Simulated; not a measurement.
**Run report: CH₇ClGe, molecular dynamics (part 1 of 3)**

CH₇ClGe, computed with RHF/def2-SVP.

It belongs to a series of runs on one base structure; here: dynamics from the highest image of the converged band. Figures and captions count atoms from 1; the log counts them from 0 in places.

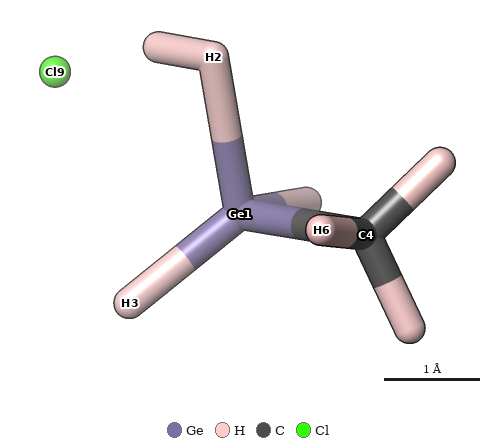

**Figure 1.** The structure as given in the input (stick view, seen at a tilt; atoms are numbered from 1 in the order of the input). Sticks mark near contacts. Bond lengths as drawn: C–Ge 1.96 Å, C–H 1.09 Å, Ge–H 1.51 to 1.85 Å and H–H 0.84 Å.

### Input file
```yaml
crystal:
  periodic: [false, false, false]
  atoms:
    - { symbol: Ge, position_ang: [0.178654, -0.102963, -0.274119] }
    - { symbol: H, position_ang: [-0.242499, 0.072774, 1.51435] }
    - { symbol: H, position_ang: [1.636579, 0.191051, -0.548318] }
    - { symbol: C, position_ang: [-0.887521, 1.530476, -0.476281] }
    - { symbol: H, position_ang: [-1.918466, 1.378402, -0.155533] }
    - { symbol: H, position_ang: [-0.457718, 2.359236, 0.087491] }
    - { symbol: H, position_ang: [-0.895047, 1.805048, -1.534822] }
    - { symbol: H, position_ang: [-0.535653, -1.275061, -0.908629] }
    - { symbol: Cl, position_ang: [1.274988, -2.107351, 1.306477] }
    - { symbol: H, position_ang: [0.216081, -0.627213, 1.612785] }
basis:
  gaussian: { orbitals: def2-SVP }
hamiltonian:
  xc: hf
md:
  timestep: 0.5
  n_steps: 200
  ensemble: nve
  temperature: 100.0
  initial_velocities: maxwell_boltzmann
  seed: 8417
```

Run as:
```bash
dft run input.yaml --threads 2 --pin off --max-ram 3072MiB --backend cpu --events-out ev --progress --plain --runs-dir out
```

### What the program printed
```
Engine: dft, aarch64-unknown-linux-gnu
Functional definition: HF
  exchange = exact_x
  correlation = 0
1057 factors; integrals over basis functions are off by at most 5.2e-4 eV
mean field evaluation 1: about -70101.8090 eV, gradient 2.7e1 eV
mean field evaluation 2: about -70101.8495 eV, gradient 2.8e1 eV
mean field evaluation 4: about -70104.2034 eV, gradient 2.6e0 eV
mean field evaluation 8: about -70104.2287 eV, gradient 1.8e-4 eV
mean field -70104.22868633 eV, -2576.2828858697 hartree, gradient 3.2e-5 eV, S^2 0.000000; 0 other end points of the search recorded, 0 dependent functions left out
the calculation of the forces begins
reference -70104.22868633 eV, -2576.2828858697 hartree; 31, 31 occupied and 68, 68 virtual orbitals, 1057 factors
md step     0: t =     0.00 fs  T =   100.0 K  F+E_penalty+E_count = -70104.22868633 eV  E_kin = 0.103408 eV  conserved = -70104.12527833 eV  (35 SCF iters)
these checks for a lower state are left out or cut short: starts, cluster_reference, orbital_swaps, neighbouring_geometries, increment
1057 factors; integrals over basis functions are off by at most 5.2e-4 eV
mean field evaluation 16: about -70104.2252 eV, gradient 4.8e-3 eV
mean field -70104.22518683 eV, -2576.2827572654 hartree, gradient 7.5e-5 eV, S^2 0.000000; 0 other end points of the search recorded, 0 dependent functions left out
the calculation of the forces begins
reference -70104.22518683 eV, -2576.2827572654 hartree; 31, 31 occupied and 68, 68 virtual orbitals, 1057 factors
md step     1: t =     0.50 fs  T =    96.7 K  F+E_penalty+E_count = -70104.22518683 eV  E_kin = 0.099964 eV  conserved = -70104.12522244 eV  (36 SCF iters)
[... from here on the SCF iterations and repeated set-up lines of each step are left out, up to the last step ...]
md step     2: t =     1.00 fs  T =    87.7 K  F+E_penalty+E_count = -70104.21575861 eV  E_kin = 0.090692 eV  conserved = -70104.12506618 eV  (27 SCF iters)
md step     3: t =     1.50 fs  T =    75.4 K  F+E_penalty+E_count = -70104.20286141 eV  E_kin = 0.078006 eV  conserved = -70104.12485521 eV  (28 SCF iters)
md step     4: t =     2.00 fs  T =    63.0 K  F+E_penalty+E_count = -70104.18980010 eV  E_kin = 0.065143 eV  conserved = -70104.12465672 eV  (28 SCF iters)
md step     5: t =     2.50 fs  T =    53.3 K  F+E_penalty+E_count = -70104.17967920 eV  E_kin = 0.055145 eV  conserved = -70104.12453387 eV  (28 SCF iters)
md step     6: t =     3.00 fs  T =    48.3 K  F+E_penalty+E_count = -70104.17442636 eV  E_kin = 0.049907 eV  conserved = -70104.12451905 eV  (27 SCF iters)
md step     7: t =     3.50 fs  T =    48.1 K  F+E_penalty+E_count = -70104.17429085 eV  E_kin = 0.049690 eV  conserved = -70104.12460092 eV  (27 SCF iters)
md step     8: t =     4.00 fs  T =    51.5 K  F+E_penalty+E_count = -70104.17800913 eV  E_kin = 0.053275 eV  conserved = -70104.12473374 eV  (27 SCF iters)
md step     9: t =     4.50 fs  T =    56.7 K  F+E_penalty+E_count = -70104.18349872 eV  E_kin = 0.058636 eV  conserved = -70104.12486252 eV  (28 SCF iters)
md step    10: t =     5.00 fs  T =    61.7 K  F+E_penalty+E_count = -70104.18871060 eV  E_kin = 0.063764 eV  conserved = -70104.12494662 eV  (28 SCF iters)
md step    11: t =     5.50 fs  T =    65.1 K  F+E_penalty+E_count = -70104.19227508 eV  E_kin = 0.067304 eV  conserved = -70104.12497112 eV  (28 SCF iters)
md step    12: t =     6.00 fs  T =    66.5 K  F+E_penalty+E_count = -70104.19375595 eV  E_kin = 0.068811 eV  conserved = -70104.12494465 eV  (28 SCF iters)
md step    13: t =     6.50 fs  T =    66.4 K  F+E_penalty+E_count = -70104.19353623 eV  E_kin = 0.068647 eV  conserved = -70104.12488906 eV  (28 SCF iters)
md step    14: t =     7.00 fs  T =    65.4 K  F+E_penalty+E_count = -70104.19248505 eV  E_kin = 0.067657 eV  conserved = -70104.12482853 eV  (27 SCF iters)
md step    15: t =     7.50 fs  T =    64.6 K  F+E_penalty+E_count = -70104.19157341 eV  E_kin = 0.066791 eV  conserved = -70104.12478262 eV  (28 SCF iters)
md step    16: t =     8.00 fs  T =    64.6 K  F+E_penalty+E_count = -70104.19155885 eV  E_kin = 0.066797 eV  conserved = -70104.12476180 eV  (28 SCF iters)
md step    17: t =     8.50 fs  T =    65.8 K  F+E_penalty+E_count = -70104.19280426 eV  E_kin = 0.068036 eV  conserved = -70104.12476809 eV  (27 SCF iters)
md step    18: t =     9.00 fs  T =    68.1 K  F+E_penalty+E_count = -70104.19524302 eV  E_kin = 0.070448 eV  conserved = -70104.12479484 eV  (29 SCF iters)
md step    19: t =     9.50 fs  T =    71.2 K  F+E_penalty+E_count = -70104.19848460 eV  E_kin = 0.073656 eV  conserved = -70104.12482831 eV  (29 SCF iters)
md step    20: t =    10.00 fs  T =    74.6 K  F+E_penalty+E_count = -70104.20203594 eV  E_kin = 0.077186 eV  conserved = -70104.12485025 eV  (28 SCF iters)
md step    21: t =    10.50 fs  T =    78.1 K  F+E_penalty+E_count = -70104.20559409 eV  E_kin = 0.080751 eV  conserved = -70104.12484268 eV  (28 SCF iters)
md step    22: t =    11.00 fs  T =    81.7 K  F+E_penalty+E_count = -70104.20932868 eV  E_kin = 0.084534 eV  conserved = -70104.12479418 eV  (28 SCF iters)
md step    23: t =    11.50 fs  T =    86.4 K  F+E_penalty+E_count = -70104.21403980 eV  E_kin = 0.089331 eV  conserved = -70104.12470927 eV  (34 SCF iters)
md step    24: t =    12.00 fs  T =    93.3 K  F+E_penalty+E_count = -70104.22106784 eV  E_kin = 0.096456 eV  conserved = -70104.12461219 eV  (35 SCF iters)
md step    25: t =    12.50 fs  T =   103.8 K  F+E_penalty+E_count = -70104.23191549 eV  E_kin = 0.107378 eV  conserved = -70104.12453733 eV  (34 SCF iters)
md step    26: t =    13.00 fs  T =   119.1 K  F+E_penalty+E_count = -70104.24771390 eV  E_kin = 0.123202 eV  conserved = -70104.12451234 eV  (35 SCF iters)
md step    27: t =    13.50 fs  T =   139.5 K  F+E_penalty+E_count = -70104.26880704 eV  E_kin = 0.144269 eV  conserved = -70104.12453829 eV  (34 SCF iters)
md step    28: t =    14.00 fs  T =   164.6 K  F+E_penalty+E_count = -70104.29474579 eV  E_kin = 0.170162 eV  conserved = -70104.12458335 eV  (34 SCF iters)
md step    29: t =    14.50 fs  T =   193.6 K  F+E_penalty+E_count = -70104.32478889 eV  E_kin = 0.200195 eV  conserved = -70104.12459421 eV  (35 SCF iters)
md step    30: t =    15.00 fs  T =   226.5 K  F+E_penalty+E_count = -70104.35873365 eV  E_kin = 0.234213 eV  conserved = -70104.12452069 eV  (34 SCF iters)
md step    31: t =    15.50 fs  T =   264.4 K  F+E_penalty+E_count = -70104.39771538 eV  E_kin = 0.273379 eV  conserved = -70104.12433660 eV  (33 SCF iters)
md step    32: t =    16.00 fs  T =   310.0 K  F+E_penalty+E_count = -70104.44464084 eV  E_kin = 0.320586 eV  conserved = -70104.12405440 eV  (34 SCF iters)
md step    33: t =    16.50 fs  T =   367.8 K  F+E_penalty+E_count = -70104.50404662 eV  E_kin = 0.380314 eV  conserved = -70104.12373221 eV  (33 SCF iters)
md step    34: t =    17.00 fs  T =   442.7 K  F+E_penalty+E_count = -70104.58127538 eV  E_kin = 0.457790 eV  conserved = -70104.12348567 eV  (33 SCF iters)
md step    35: t =    17.50 fs  T =   538.9 K  F+E_penalty+E_count = -70104.68080387 eV  E_kin = 0.557287 eV  conserved = -70104.12351654 eV  (33 SCF iters)
md step    36: t =    18.00 fs  T =   656.8 K  F+E_penalty+E_count = -70104.80335777 eV  E_kin = 0.679208 eV  conserved = -70104.12414946 eV  (33 SCF iters)
md step    37: t =    18.50 fs  T =   788.7 K  F+E_penalty+E_count = -70104.94137830 eV  E_kin = 0.815553 eV  conserved = -70104.12582484 eV  (31 SCF iters)
md step    38: t =    19.00 fs  T =   913.1 K  F+E_penalty+E_count = -70105.07316819 eV  E_kin = 0.944258 eV  conserved = -70104.12891003 eV  (31 SCF iters)
md step    39: t =    19.50 fs  T =   992.0 K  F+E_penalty+E_count = -70105.15888684 eV  E_kin = 1.025783 eV  conserved = -70104.13310363 eV  (30 SCF iters)
md step    40: t =    20.00 fs  T =   977.5 K  F+E_penalty+E_count = -70105.14729609 eV  E_kin = 1.010834 eV  conserved = -70104.13646175 eV  (31 SCF iters)
md step    41: t =    20.50 fs  T =   842.4 K  F+E_penalty+E_count = -70105.00629192 eV  E_kin = 0.871093 eV  conserved = -70104.13519888 eV  (31 SCF iters)
md step    42: t =    21.00 fs  T =   627.1 K  F+E_penalty+E_count = -70104.77553102 eV  E_kin = 0.648440 eV  conserved = -70104.12709126 eV  (31 SCF iters)
md step    43: t =    21.50 fs  T =   455.0 K  F+E_penalty+E_count = -70104.58825952 eV  E_kin = 0.470506 eV  conserved = -70104.11775334 eV  (30 SCF iters)
md step    44: t =    22.00 fs  T =   450.8 K  F+E_penalty+E_count = -70104.58367310 eV  E_kin = 0.466197 eV  conserved = -70104.11747583 eV  (31 SCF iters)
md step    45: t =    22.50 fs  T =   619.4 K  F+E_penalty+E_count = -70104.76671836 eV  E_kin = 0.640476 eV  conserved = -70104.12624195 eV  (31 SCF iters)
md step    46: t =    23.00 fs  T =   845.3 K  F+E_penalty+E_count = -70105.00810056 eV  E_kin = 0.874091 eV  conserved = -70104.13400980 eV  (32 SCF iters)
md step    47: t =    23.50 fs  T =  1011.3 K  F+E_penalty+E_count = -70105.18129590 eV  E_kin = 1.045780 eV  conserved = -70104.13551557 eV  (31 SCF iters)
md step    48: t =    24.00 fs  T =  1076.2 K  F+E_penalty+E_count = -70105.24574568 eV  E_kin = 1.112825 eV  conserved = -70104.13292049 eV  (31 SCF iters)
md step    49: t =    24.50 fs  T =  1059.9 K  F+E_penalty+E_count = -70105.22565545 eV  E_kin = 1.096013 eV  conserved = -70104.12964293 eV  (32 SCF iters)
md step    50: t =    25.00 fs  T =  1000.6 K  F+E_penalty+E_count = -70105.16197840 eV  E_kin = 1.034681 eV  conserved = -70104.12729702 eV  (31 SCF iters)
md step    51: t =    25.50 fs  T =   928.5 K  F+E_penalty+E_count = -70105.08619235 eV  E_kin = 0.960171 eV  conserved = -70104.12602120 eV  (33 SCF iters)
md step    52: t =    26.00 fs  T =   861.0 K  F+E_penalty+E_count = -70105.01579797 eV  E_kin = 0.890374 eV  conserved = -70104.12542411 eV  (32 SCF iters)
md step    53: t =    26.50 fs  T =   806.2 K  F+E_penalty+E_count = -70104.95883149 eV  E_kin = 0.833715 eV  conserved = -70104.12511687 eV  (34 SCF iters)
md step    54: t =    27.00 fs  T =   768.1 K  F+E_penalty+E_count = -70104.91918557 eV  E_kin = 0.794317 eV  conserved = -70104.12486849 eV  (34 SCF iters)
md step    55: t =    27.50 fs  T =   749.8 K  F+E_penalty+E_count = -70104.89995721 eV  E_kin = 0.775365 eV  conserved = -70104.12459204 eV  (34 SCF iters)
md step    56: t =    28.00 fs  T =   754.7 K  F+E_penalty+E_count = -70104.90474991 eV  E_kin = 0.780455 eV  conserved = -70104.12429526 eV  (34 SCF iters)
md step    57: t =    28.50 fs  T =   786.7 K  F+E_penalty+E_count = -70104.93755000 eV  E_kin = 0.813500 eV  conserved = -70104.12405030 eV  (34 SCF iters)
md step    58: t =    29.00 fs  T =   848.7 K  F+E_penalty+E_count = -70105.00158976 eV  E_kin = 0.877588 eV  conserved = -70104.12400225 eV  (34 SCF iters)
md step    59: t =    29.50 fs  T =   940.7 K  F+E_penalty+E_count = -70105.09717818 eV  E_kin = 0.972790 eV  conserved = -70104.12438799 eV  (32 SCF iters)
md step    60: t =    30.00 fs  T =  1056.8 K  F+E_penalty+E_count = -70105.21830093 eV  E_kin = 1.092767 eV  conserved = -70104.12553411 eV  (31 SCF iters)
md step    61: t =    30.50 fs  T =  1180.2 K  F+E_penalty+E_count = -70105.34817220 eV  E_kin = 1.220416 eV  conserved = -70104.12775584 eV  (30 SCF iters)
md step    62: t =    31.00 fs  T =  1280.8 K  F+E_penalty+E_count = -70105.45545881 eV  E_kin = 1.324415 eV  conserved = -70104.13104422 eV  (30 SCF iters)
md step    63: t =    31.50 fs  T =  1316.8 K  F+E_penalty+E_count = -70105.49610417 eV  E_kin = 1.361668 eV  conserved = -70104.13443610 eV  (31 SCF iters)
md step    64: t =    32.00 fs  T =  1251.8 K  F+E_penalty+E_count = -70105.42981604 eV  E_kin = 1.294440 eV  conserved = -70104.13537560 eV  (30 SCF iters)
md step    65: t =    32.50 fs  T =  1090.4 K  F+E_penalty+E_count = -70105.25827293 eV  E_kin = 1.127607 eV  conserved = -70104.13066566 eV  (29 SCF iters)
md step    66: t =    33.00 fs  T =   914.1 K  F+E_penalty+E_count = -70105.06631770 eV  E_kin = 0.945238 eV  conserved = -70104.12107964 eV  (29 SCF iters)
md step    67: t =    33.50 fs  T =   856.6 K  F+E_penalty+E_count = -70105.00072749 eV  E_kin = 0.885748 eV  conserved = -70104.11497997 eV  (32 SCF iters)
md step    68: t =    34.00 fs  T =   996.2 K  F+E_penalty+E_count = -70105.14973218 eV  E_kin = 1.030182 eV  conserved = -70104.11954990 eV  (29 SCF iters)
md step    69: t =    34.50 fs  T =  1273.8 K  F+E_penalty+E_count = -70105.44704179 eV  E_kin = 1.317261 eV  conserved = -70104.12978112 eV  (31 SCF iters)
md step    70: t =    35.00 fs  T =  1549.2 K  F+E_penalty+E_count = -70105.73839686 eV  E_kin = 1.601957 eV  conserved = -70104.13643984 eV  (30 SCF iters)
md step    71: t =    35.50 fs  T =  1716.1 K  F+E_penalty+E_count = -70105.91179000 eV  E_kin = 1.774618 eV  conserved = -70104.13717246 eV  (31 SCF iters)
md step    72: t =    36.00 fs  T =  1746.9 K  F+E_penalty+E_count = -70105.94107266 eV  E_kin = 1.806410 eV  conserved = -70104.13466264 eV  (31 SCF iters)
md step    73: t =    36.50 fs  T =  1665.7 K  F+E_penalty+E_count = -70105.85395255 eV  E_kin = 1.722416 eV  conserved = -70104.13153646 eV  (31 SCF iters)
md step    74: t =    37.00 fs  T =  1513.2 K  F+E_penalty+E_count = -70105.69362833 eV  E_kin = 1.564782 eV  conserved = -70104.12884630 eV  (32 SCF iters)
md step    75: t =    37.50 fs  T =  1328.9 K  F+E_penalty+E_count = -70105.50081723 eV  E_kin = 1.374186 eV  conserved = -70104.12663124 eV  (33 SCF iters)
md step    76: t =    38.00 fs  T =  1147.3 K  F+E_penalty+E_count = -70105.31100988 eV  E_kin = 1.186362 eV  conserved = -70104.12464824 eV  (34 SCF iters)
md step    77: t =    38.50 fs  T =   999.7 K  F+E_penalty+E_count = -70105.15663019 eV  E_kin = 1.033815 eV  conserved = -70104.12281566 eV  (33 SCF iters)
md step    78: t =    39.00 fs  T =   914.8 K  F+E_penalty+E_count = -70105.06731946 eV  E_kin = 0.945943 eV  conserved = -70104.12137657 eV  (33 SCF iters)
md step    79: t =    39.50 fs  T =   913.9 K  F+E_penalty+E_count = -70105.06585116 eV  E_kin = 0.945064 eV  conserved = -70104.12078709 eV  (33 SCF iters)
md step    80: t =    40.00 fs  T =  1005.7 K  F+E_penalty+E_count = -70105.16131734 eV  E_kin = 1.039926 eV  conserved = -70104.12139139 eV  (33 SCF iters)
md step    81: t =    40.50 fs  T =  1180.6 K  F+E_penalty+E_count = -70105.34402950 eV  E_kin = 1.220832 eV  conserved = -70104.12319788 eV  (33 SCF iters)
md step    82: t =    41.00 fs  T =  1411.5 K  F+E_penalty+E_count = -70105.58549983 eV  E_kin = 1.459566 eV  conserved = -70104.12593337 eV  (33 SCF iters)
md step    83: t =    41.50 fs  T =  1657.1 K  F+E_penalty+E_count = -70105.84284799 eV  E_kin = 1.713569 eV  conserved = -70104.12927928 eV  (33 SCF iters)
md step    84: t =    42.00 fs  T =  1867.7 K  F+E_penalty+E_count = -70106.06430998 eV  E_kin = 1.931331 eV  conserved = -70104.13297909 eV  (32 SCF iters)
md step    85: t =    42.50 fs  T =  1990.5 K  F+E_penalty+E_count = -70106.19477236 eV  E_kin = 2.058309 eV  conserved = -70104.13646323 eV  (32 SCF iters)
md step    86: t =    43.00 fs  T =  1981.2 K  F+E_penalty+E_count = -70106.18679664 eV  E_kin = 2.048709 eV  conserved = -70104.13808716 eV  (31 SCF iters)
md step    87: t =    43.50 fs  T =  1829.3 K  F+E_penalty+E_count = -70106.02676474 eV  E_kin = 1.891688 eV  conserved = -70104.13507679 eV  (31 SCF iters)
md step    88: t =    44.00 fs  T =  1592.3 K  F+E_penalty+E_count = -70105.77292268 eV  E_kin = 1.646516 eV  conserved = -70104.12640637 eV  (32 SCF iters)
md step    89: t =    44.50 fs  T =  1396.2 K  F+E_penalty+E_count = -70105.56134855 eV  E_kin = 1.443767 eV  conserved = -70104.11758135 eV  (30 SCF iters)
md step    90: t =    45.00 fs  T =  1357.8 K  F+E_penalty+E_count = -70105.52147497 eV  E_kin = 1.404095 eV  conserved = -70104.11738009 eV  (31 SCF iters)
md step    91: t =    45.50 fs  T =  1480.4 K  F+E_penalty+E_count = -70105.65647282 eV  E_kin = 1.530889 eV  conserved = -70104.12558357 eV  (30 SCF iters)
md step    92: t =    46.00 fs  T =  1656.3 K  F+E_penalty+E_count = -70105.84608927 eV  E_kin = 1.712764 eV  conserved = -70104.13332513 eV  (31 SCF iters)
md step    93: t =    46.50 fs  T =  1771.7 K  F+E_penalty+E_count = -70105.96747974 eV  E_kin = 1.832055 eV  conserved = -70104.13542509 eV  (31 SCF iters)
md step    94: t =    47.00 fs  T =  1781.3 K  F+E_penalty+E_count = -70105.97522209 eV  E_kin = 1.841999 eV  conserved = -70104.13322264 eV  (31 SCF iters)
md step    95: t =    47.50 fs  T =  1702.8 K  F+E_penalty+E_count = -70105.89054336 eV  E_kin = 1.760845 eV  conserved = -70104.12969799 eV  (32 SCF iters)
md step    96: t =    48.00 fs  T =  1579.6 K  F+E_penalty+E_count = -70105.76002435 eV  E_kin = 1.633408 eV  conserved = -70104.12661643 eV  (32 SCF iters)
md step    97: t =    48.50 fs  T =  1453.7 K  F+E_penalty+E_count = -70105.62776853 eV  E_kin = 1.503262 eV  conserved = -70104.12450623 eV  (33 SCF iters)
md step    98: t =    49.00 fs  T =  1355.8 K  F+E_penalty+E_count = -70105.52536335 eV  E_kin = 1.402045 eV  conserved = -70104.12331786 eV  (33 SCF iters)
md step    99: t =    49.50 fs  T =  1303.9 K  F+E_penalty+E_count = -70105.47123000 eV  E_kin = 1.348377 eV  conserved = -70104.12285294 eV  (33 SCF iters)
md step   100: t =    50.00 fs  T =  1305.5 K  F+E_penalty+E_count = -70105.47291067 eV  E_kin = 1.349976 eV  conserved = -70104.12293511 eV  (34 SCF iters)
md step   101: t =    50.50 fs  T =  1359.7 K  F+E_penalty+E_count = -70105.52946254 eV  E_kin = 1.406013 eV  conserved = -70104.12344931 eV  (34 SCF iters)
md step   102: t =    51.00 fs  T =  1459.1 K  F+E_penalty+E_count = -70105.63317091 eV  E_kin = 1.508834 eV  conserved = -70104.12433643 eV  (33 SCF iters)
md step   103: t =    51.50 fs  T =  1590.8 K  F+E_penalty+E_count = -70105.77056101 eV  E_kin = 1.644982 eV  conserved = -70104.12557898 eV  (33 SCF iters)
md step   104: t =    52.00 fs  T =  1736.5 K  F+E_penalty+E_count = -70105.92287781 eV  E_kin = 1.795683 eV  conserved = -70104.12719519 eV  (33 SCF iters)
md step   105: t =    52.50 fs  T =  1873.1 K  F+E_penalty+E_count = -70106.06618581 eV  E_kin = 1.936976 eV  conserved = -70104.12920941 eV  (33 SCF iters)
```

Timing: the run behind this (10 atoms in its input) took 4.4 min (wall time) on 2 threads of Arm Neoverse V1, with a peak memory of 0.2 GiB. The host was shared with other jobs. The program was a development build.
